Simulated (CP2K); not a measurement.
**CH2AlNO2 (SMILES OC1=[N][AlH][O]1) at PM3**

Aim: the energy difference between two shapes of CH2AlNO2 at PM3, from 2 runs. 

The results are computed with CP2K 2026.2.

1 further run of the same task is left out (set aside as unsound or not needed).

### 1 The system as given

CH2AlNO2 has 7 atoms, charge 0, and is taken as a singlet. SMILES: `OC1=[N][AlH][O]1`. Geometry: a GFN2-xTB relaxation, a rough one for these elements and not checked as a minimum. This is one conformer, not always the lowest.

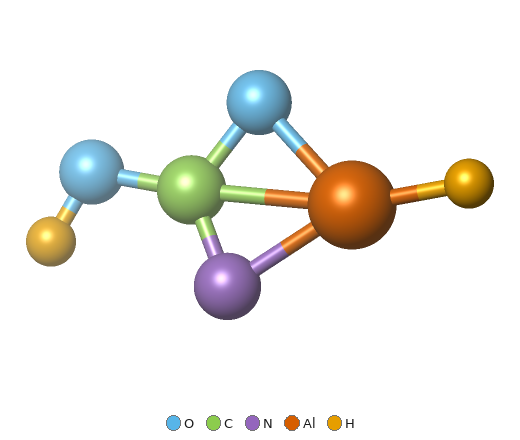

The structure, seen from a chosen angle (oxygen blue, carbon green, nitrogen purple, aluminium orange, hydrogen amber).

### 2 Energy and forces at PM3

File gas.inp:

```
&GLOBAL
   PROJECT_NAME gas
   RUN_TYPE ENERGY_FORCE
   PRINT_LEVEL MEDIUM
&END GLOBAL

&FORCE_EVAL
   METHOD QS
   &DFT
      &QS
         METHOD PM3
         EPS_DEFAULT 1.0E-10
         &SE
            &COULOMB
               CUTOFF [angstrom] 50
               RC_RANGE [angstrom] 0
            &END COULOMB
            &EXCHANGE
               CUTOFF [angstrom] 50
               RC_RANGE [angstrom] 0
            &END EXCHANGE
         &END SE
      &END QS
      &POISSON
         PERIODIC NONE
         POISSON_SOLVER ANALYTIC
      &END POISSON
      &SCF
         SCF_GUESS ATOMIC
         EPS_SCF 1.0E-07
         MAX_SCF 30
         &OT
            MINIMIZER CG
            PRECONDITIONER FULL_SINGLE_INVERSE
         &END OT
         &OUTER_SCF
            EPS_SCF 1.0E-07
            MAX_SCF 5
         &END OUTER_SCF
      &END SCF
      &PRINT
         &MOMENTS
            PERIODIC F
            REFERENCE COM
            MAX_MOMENT 1
         &END MOMENTS
         &MO_CUBES
            NLUMO 5
            NHOMO -1
            WRITE_CUBE F
         &END MO_CUBES
         &HIRSHFELD OFF
         &END HIRSHFELD
      &END PRINT
   &END DFT
   &SUBSYS
      &CELL
         ABC 14.2 14.1 16.7
         PERIODIC NONE
      &END CELL
      &COORD
         O     -0.049240     0.879560     1.657050
         C     -0.017860     0.263120     0.498710
         N     -1.036770    -0.342460    -0.040390
         Al     0.190250    -0.666980    -1.345750
         O      1.143550     0.272020    -0.150460
         H     -0.942290     0.803320     2.025770
         H      0.712360    -1.208590    -2.644920
      &END COORD
      &TOPOLOGY
         &CENTER_COORDINATES
         &END CENTER_COORDINATES
      &END TOPOLOGY
   &END SUBSYS
   &PRINT
      &FORCES ON
      &END FORCES
   &END PRINT
&END FORCE_EVAL
```

Launch:

```
$ OMP_NUM_THREADS=1 cp2k.psmp -i gas.inp > gas.out 2>&1
```

Standard output:

```text
CP2K| version string:                                       CP2K version 2026.2
[...]
 GLOBAL| Method name                                                        CP2K
[...]
 GLOBAL| Run type                                                   ENERGY_FORCE
[...]
                             - Atoms:                                          7
[...]
                             - Spherical basis functions:                     22
[...]
 Number of electrons:                                                         26
[...]
     1 OT CG       0.80E-01    0.0     0.30004695       -30.2445792231 -3.02E+01
[...]
     6 OT CG       0.23E+00    0.0     0.00000006       -34.8200770138 -3.98E-13
  *** SCF run converged in     6 steps ***
  Core-core repulsion energy [eV]:                           1739.26056428359198
  Core Hamiltonian energy [eV]:                             -1549.98918528240210
  Two-electron integral energy [eV]:                        -2273.54772107631516
  Electronic energy [eV]:                                   -2686.76304582055991
  Total energy [eV]:                                         -947.50248153696782
  Atomic reference energy [eV]:                               945.98131516971148
  Heat of formation [kcal/mol]:                               -35.07893255168818
[...]
 SE_DIPOLE| Moment [Debye]          0.04239193       0.51130172       0.93327695
 SE_DIPOLE| Derivative [a.u.]       0.00000000       0.00000000       0.00000000
 *** WARNING in qs_scf_post_se.F:140 :: Printing of MO cube files not ***
 *** implemented for Semi-Empirical method.                           ***
 ENERGY| Total FORCE_EVAL ( QS ) energy [hartree]            -34.820077013785557
 FORCES| Atomic forces [hartree/bohr]
 FORCES|   Atom     x               y               z               |f|
 FORCES|      1 -5.79042983E-03  1.36314892E-02  2.86074470E-02   3.22138572E-02
 FORCES|      2  7.11043800E-03  2.97436212E-02  5.08441643E-02   5.93327091E-02
 FORCES|      3 -2.72275006E-02 -3.04005288E-02 -4.07342262E-02   5.76611318E-02
 FORCES|      4 -5.31064902E-03 -1.58830659E-02 -2.62659673E-02   3.11508558E-02
 FORCES|      5  2.00309417E-02  5.07161116E-03 -2.04017135E-03   2.07634815E-02
 FORCES|      6  1.33920920E-02  1.83531722E-03 -4.21605550E-03   1.41595071E-02
 FORCES|      7 -2.20489221E-03 -3.99844405E-03 -6.19519091E-03   7.69607010E-03
 FORCES| Sum     1.65839564E-15  3.19189120E-16 -2.08166817E-16
 FORCES| Total atomic force                                       1.70161430E-15
[...]
```

It took 2.5 s on 1 thread of Intel Xeon Platinum 8259CL at 2.50GHz (Skylake/Cascade Lake), shared host; peak memory 0.19 GiB.

### 3 The distorted shape at the same level

File gas.inp:

```
&global
  project_name gas
  run_type ENERGY_FORCE
  print_level MEDIUM
&end global

&force_eval
  method QUICKSTEP
  &dft
    # Quickstep
    &qs
      method PM3
      eps_default 1.0E-10
      &se
        &coulomb
          cutoff [angstrom] 50
          rc_range [angstrom] 0
        &end coulomb
        &exchange
          cutoff [angstrom] 50
          rc_range [angstrom] 0
        &end exchange
      &end se
    &end qs
    # cluster boundary conditions
    &poisson
      periodic NONE
      poisson_solver ANALYTIC
    &end poisson
    &scf
      scf_guess ATOMIC
      eps_scf 1.0E-07
      max_scf 30
      &ot
        minimizer CG
        preconditioner FULL_SINGLE_INVERSE
      &end ot
      &outer_scf
        eps_scf 1.0E-07
        max_scf 5
      &end outer_scf
    &end scf
    # extra output
    &print
      &moments
        periodic F
        reference COM
        max_moment 1
      &end moments
      &mo_cubes
        nlumo 5
        nhomo -1
        write_cube F
      &end mo_cubes
      &hirshfeld OFF
      &end hirshfeld
    &end print
  &end dft
  &subsys
    # vacuum box
    &cell
      abc 14.2 14.1 16.7
      periodic NONE
    &end cell
    &coord
      O     -0.029468     0.894093     1.622985
      C     -0.059087     0.255699     0.457537
      N     -1.049033    -0.305011    -0.098818
      Al     0.270782    -0.706965    -1.277731
      O      1.108009     0.259156    -0.191042
      H     -0.948817     0.795118     2.067214
      H      0.688127    -1.167208    -2.638758
    &end coord
    &topology
      &center_coordinates
      &end center_coordinates
    &end topology
  &end subsys
  # extra output
  &print
    &forces ON
    &end forces
  &end print
&end force_eval
```

Launch:

```
$ OMP_NUM_THREADS=1 cp2k.psmp -i gas.inp > gas.out 2>&1
```

Standard output:

```text
CP2K| version string:                                       CP2K version 2026.2
[...]
 GLOBAL| Method name                                                        CP2K
[...]
 GLOBAL| Run type                                                   ENERGY_FORCE
[...]
                             - Atoms:                                          7
[...]
                             - Spherical basis functions:                     22
[...]
 Number of electrons:                                                         26
[...]
     1 OT CG       0.80E-01    0.0     0.29938659       -30.2849508710 -3.03E+01
[...]
    23 OT CG       0.24E+00    0.0     0.00000008       -34.7986576329 -3.69E-13
  *** SCF run converged in    23 steps ***
  Core-core repulsion energy [eV]:                           1746.88808453071601
  Core Hamiltonian energy [eV]:                             -1550.12141365964430
  Two-electron integral energy [eV]:                        -2287.37260282443549
  Electronic energy [eV]:                                   -2693.80771507186182
  Total energy [eV]:                                         -946.91963054114592
  Atomic reference energy [eV]:                               945.98131516971148
  Heat of formation [kcal/mol]:                               -21.63806821875224
[...]
 SE_DIPOLE| Moment [Debye]         -0.31013277       1.11704412       0.44812525
 SE_DIPOLE| Derivative [a.u.]       0.00000000       0.00000000       0.00000000
 *** WARNING in qs_scf_post_se.F:140 :: Printing of MO cube files not ***
 *** implemented for Semi-Empirical method.                           ***
 ENERGY| Total FORCE_EVAL ( QS ) energy [hartree]            -34.798657632878907
 FORCES| Atomic forces [hartree/bohr]
 FORCES|   Atom     x               y               z               |f|
 FORCES|      1 -4.78499927E-02  5.39835892E-04  3.56218624E-02   5.96559327E-02
 FORCES|      2  2.76769552E-02  6.12375846E-02  9.33543344E-02   1.15026464E-01
 FORCES|      3 -6.84267219E-02 -4.83822276E-02 -4.63029969E-02   9.57445755E-02
 FORCES|      4 -3.24915963E-02 -5.39011287E-02 -8.45826875E-02   1.05428964E-01
 FORCES|      5  6.80194543E-02  4.12903875E-02  3.56714896E-02   8.72009027E-02
 FORCES|      6  5.28387456E-02  6.24986239E-03 -2.65762832E-02   5.94751431E-02
 FORCES|      7  2.33155866E-04 -7.03431413E-03 -7.18571888E-03   1.00583544E-02
 FORCES| Sum     1.38777878E-16  4.16333634E-17 -2.77555756E-17
 FORCES| Total atomic force                                       1.47522908E-16
[...]
```

It took 2.1 s on 1 thread of Intel Xeon Platinum 8259CL at 2.50GHz (Skylake/Cascade Lake), shared host; peak memory 0.19 GiB.

### 4 What came out

At PM3:

| quantity | value |
| --- | --- |
| first shape: total energy | -34.82008 Eh |
| first shape: dipole moment | 1.07 D |
| first shape: heat of formation at this unrelaxed shape | -35.1 kcal/mol |
| first shape: largest force on an atom | 3.051 eV/Å |
| distorted shape: total energy | -34.79866 Eh |
| distorted shape: dipole moment | 1.24 D |
| distorted shape: heat of formation at this unrelaxed shape | -21.6 kcal/mol |
| distorted shape: largest force on an atom | 5.915 eV/Å |
| energy change with the atoms displaced | 0.583 eV |

What this shows: With the atoms displaced the energy rises by 0.58 eV (56.2 kJ/mol). The first shape isn't relaxed at this level, so the change isn't measured from a minimum. The largest force (first shape) is 3.05 eV/Å: the shape isn't a stationary point for this species at this level.
